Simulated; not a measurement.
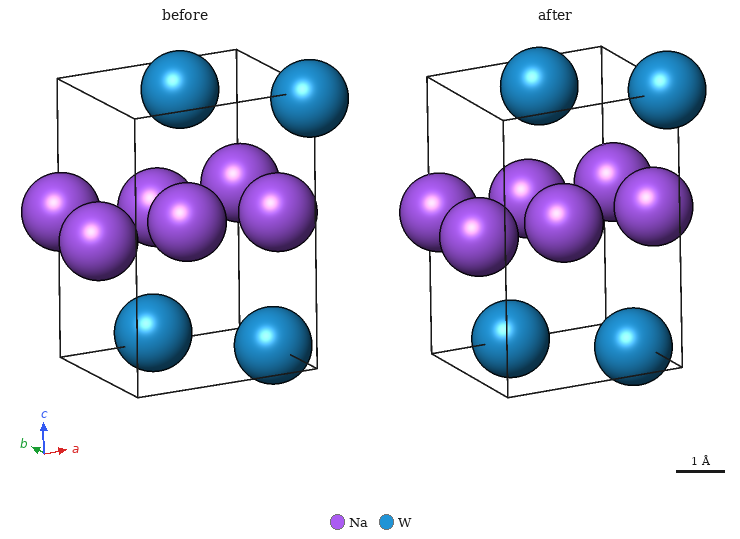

The structure of crystalline NaW (a generated structure, set up in P1) (coarse preliminary run) before (left) and after (right) a relaxation, at one scale.

A spheres-only model of the cell of the calculation, reduced to other axes, seen slightly off an axis. Lengths and directions refer to the drawn axes.

The calculation used DFT PBE, scalar-relativistic, plane waves, PAW. (plane-wave cutoff 420 eV; k-point mesh 6 × 6 × 4; occupations gaussian; smearing width 0.2 eV; no spin polarisation; cell and atoms relaxed; force threshold 0.025 eV/Å; at most 60 steps)

What changed between the two?

Answer. The run was cut off at its time limit before the relaxation converged, so the last structure is only a point on the way. A W atom moves most relative to the cell: 0.33 Å along [−3 1 −2]. Largest moves by element: W 0.33 Å, Na 0.25 Å. The volume changes by −4.0 %, with a 5.533 → 5.435 Å (−1.8 %), b 5.588 → 5.548 Å (−0.7 %), c 5.947 → 5.902 Å (−0.7 %), α 87.8° → 86.1°, β 89.2° → 88.5°, γ 60.4° → 59.7°. Some distances before and after: Na–W 2.666 → 2.991 Å, Na–W 2.654 → 2.951 Å, Na–W 3.311 → 3.017 Å, Na–W 3.291 → 3.008 Å. The space group stays P1 (No. 1). After 2 geometry steps the energy has fallen by 154 meV per atom. Largest force component: 2.1 eV/Å at the start, 0.45 eV/Å at the end. The pressure goes from −1.39 to 1.24 GPa. The run took 3.9 min on 1 thread of Arm Neoverse V2, on a shared host, peak memory 0.69 GiB.
